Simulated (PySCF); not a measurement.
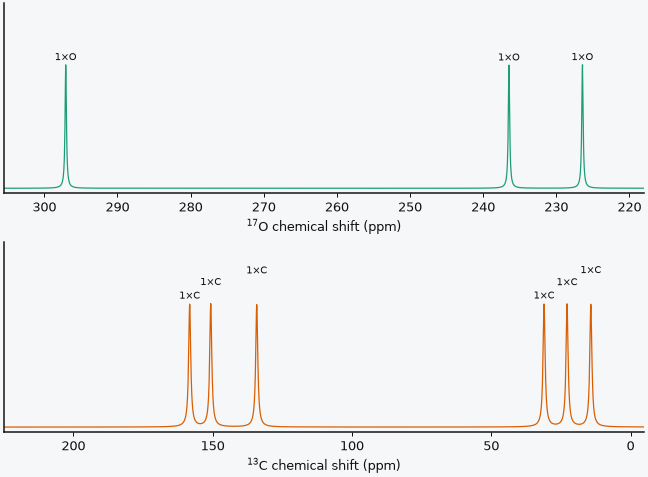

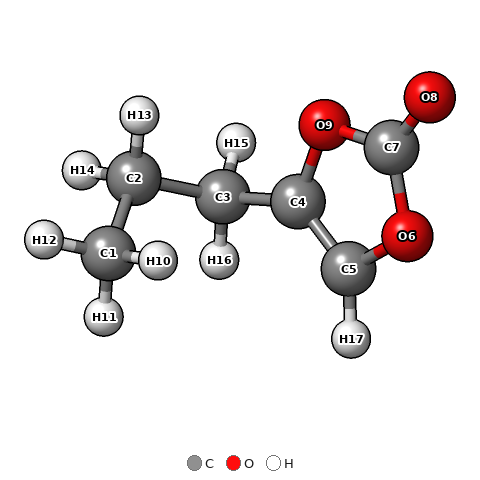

Spectrum and numbered structure of C₆H₈O₃, SMILES CCCc1coc(=O)o1. GIAO shifts, PBE0/pcSseg-1, PySCF 2.14.0, at a GFN2-xTB geometry (no frequency check), against H₂O for ¹⁷O and TMS for ¹³C computed at the same level (¹⁷O: a single water molecule, while the usual scale starts at liquid water and gives values some tens of ppm lower). Gas phase, fully decoupled, line heights follow the number of nuclei, widths are arbitrary (no quadrupolar broadening); values of one conformer, averaged over nuclei that symmetry or rotation about single bonds exchange, these motions taken as fast; other conformers aren't averaged in.

Question: Which atoms give which ¹⁷O line?

Answer:
```tsv
δ (ppm)	nuclei	atoms
297.1	1	O8
236.5	1	O9
226.4	1	O6
```

Question: Which atoms give which ¹³C line?

Answer:
```
δ (ppm)  nuclei  atoms
  158.2       1     C7
  150.7       1     C4
  134.2       1     C5
   31.0       1     C3
   22.8       1     C2
   14.2       1     C1
```

Known limits of this run: the tight-binding geometry is rougher than a DFT one and adds to the error.

The PBE0/pcSseg-1 NMR shielding run behind this (17 atoms in its input) took 36 s on one thread of Arm Neoverse V1, with a peak memory of 0.85 GiB. The host was shared with other jobs, which can slow a run.
